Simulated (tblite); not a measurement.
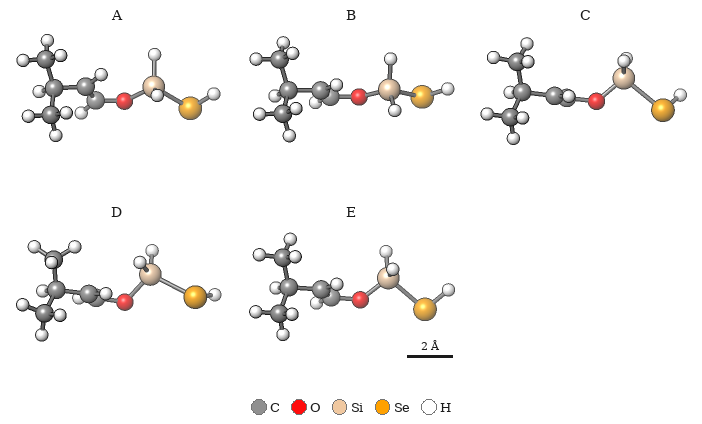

5 geometries from one relaxation of C5H12OSeSi, in shuffled order. Style: ball-and-stick. Shown at a tilt.

Computed with tblite, GFN2-xTB geometry optimisation, gas phase. 

Order the frames from highest to lowest energy.

Answer. D, C, E, A, B. They are steps 0, 43, 114, 147, 210, at +24.6 kcal/mol, +3.43 kcal/mol, +1.91 kcal/mol, +0.91 kcal/mol relative to the last. After 210 geometry steps the energy has fallen by 24.6 kcal/mol. The largest move after the best rigid fit is that of an H atom, 2.24 Å. By element the largest moves are H 2.24 Å, Se 1.71 Å, Si 0.68 Å, C 0.44 Å, O 0.37 Å. Among the contacts that change: O–Si 1.744 → 1.615 Å, H–Se 1.530 → 1.435 Å, C–H 1.128 → 1.087 Å, H–Si 1.494 → 1.461 Å. Bond angles that change, for instance: Si–Se–H 110.9° → 94.6°, C–O–Si 115.8° → 131.1°, O–Si–Se 107.3° → 98.4°. Among other motions, groups turn about Se–Si by about 85°, C–O by about 55°, C–C by about 45°. The run took 1.6 s on 1 thread of Intel(R) Xeon(R) 6975P-C (shared host).
